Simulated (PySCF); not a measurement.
# Run report: CH6O3Si, NMR shielding calculation

CH6O3Si, SMILES CO[SiH](O)O, computed with GIAO PBE0/Sadlej pVTZ NMR shielding, non-relativistic, gas phase (PySCF 2.14.0).

Some settings of this run were made unusual or wrong on purpose. The geometry comes from this level: GFN2-xTB. Figures and captions count atoms from 1; the log counts them from 0 in places.

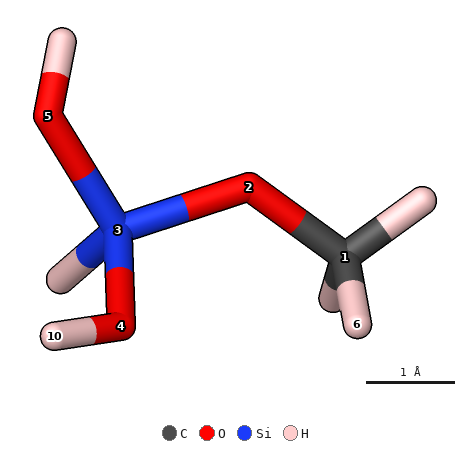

**Figure 1.** The input geometry (stick view, seen at a tilt; atoms are numbered from 1 in the order of the input). Bond lengths as drawn: C–H 1.09 Å, C–O 1.40 Å, H–O 0.95 Å, H–Si 1.46 Å and O–Si 1.62 Å.

**The input**
```
{"job": {"kind": "nmr", "xc": "PBE0", "basis": "Sadlej pVTZ", "pop": false, "grid": 0, "scf": {"max_cycle": 62}}, "charge": 0, "multiplicity": 1}
C      1.771260     0.251025     0.163364
O      0.439033     0.658482     0.254800
Si    -0.849238    -0.044878    -0.427937
O     -0.889225    -1.622220    -0.048877
O     -2.158914     0.675709     0.201638
H      1.872444    -0.803757     0.423972
H      2.355070     0.856039     0.858233
H      2.148669     0.400095    -0.851212
H     -0.825617     0.102699    -1.879959
H     -1.722496    -2.082779    -0.050434
H     -2.135562     1.612256     0.370369
```

The first line tells a small driver script what to run in PySCF; the rest is the geometry in Å.

Run as:
```bash
OMP_NUM_THREADS=1 python <driver script> task.json out
```

**Log**
```
final grid: 9688 points
cycle   1  E = -556.4406715781  dE =  7.518e-01  |g| = 1.069e+00  |ddm| = 9.945e+00
cycle   2  E = -556.1335239228  dE =  3.071e-01  |g| = 1.655e+00  |ddm| = 3.124e+00
cycle   3  E = -556.6551302551  dE = -5.216e-01  |g| = 5.841e-02  |ddm| = 1.803e+00
cycle   4  E = -556.6557270473  dE = -5.968e-04  |g| = 2.872e-02  |ddm| = 2.305e-01
cycle   5  E = -556.6558563212  dE = -1.293e-04  |g| = 1.292e-02  |ddm| = 6.029e-02
cycle   6  E = -556.6558865117  dE = -3.019e-05  |g| = 1.699e-03  |ddm| = 1.656e-02
cycle   7  E = -556.6558871382  dE = -6.266e-07  |g| = 4.816e-04  |ddm| = 5.187e-03
cycle   8  E = -556.6558871928  dE = -5.458e-08  |g| = 7.427e-05  |ddm| = 1.376e-03
cycle   9  E = -556.6558871937  dE = -8.802e-10  |g| = 4.021e-05  |ddm| = 1.594e-04
cycle  10  E = -556.6558871940  dE = -2.867e-10  |g| = 8.872e-06  |ddm| = 5.083e-05
converged SCF energy = -556.6558871940

GIAO shielding tensors (ppm)
atom      isotropic    diamagn.    paramagn.     s11        s22        s33       span
  0 C      147.035     137.730       9.306    118.281    118.339    204.485     86.204
  1 O      306.559     305.001       1.557    247.432    317.644    354.599    107.167
  2 Si     405.903     898.662    -492.759    387.000    407.490    423.218     36.219
  3 O      291.968     319.349     -27.381    261.562    282.087    332.255     70.693
  4 O      290.808     317.036     -26.228    264.336    277.629    330.459     66.123
  5 H       27.929      18.505       9.423     23.152     26.597     34.038     10.886
  6 H       28.030      23.097       4.934     24.014     25.862     34.215     10.201
  7 H       27.971      23.819       4.152     23.886     25.615     34.413     10.527
  8 H       26.589      30.056      -3.467     23.645     23.692     32.430      8.784
  9 H       30.325      33.161      -2.836     22.946     24.825     43.203     20.256
 10 H       30.465      28.398       2.068     22.540     25.350     43.507     20.967
```

**Outcome**

- outcome: converged
- total energy: −556.655887 hartree
- HOMO: −8.32 eV
- LUMO: −0.11 eV
- dipole moment: 0.58 D
- isotropic shielding, C: 147.0 ppm
- isotropic shielding, O: 290.8 to 306.6 ppm
- isotropic shielding, Si: 405.9 ppm
- isotropic shielding, H: 26.6 to 30.5 ppm
- hardware: 1 CPU thread, shared host
- wall time: 7.6 s
- peak memory: 0.77 GiB

Some settings of this run were drawn to be unusual or wrong; see grid = 0. It converged; results that depend on the unusual settings are not reference values.

Hardware used: one thread of Arm Neoverse V1. The machine was shared with other jobs.
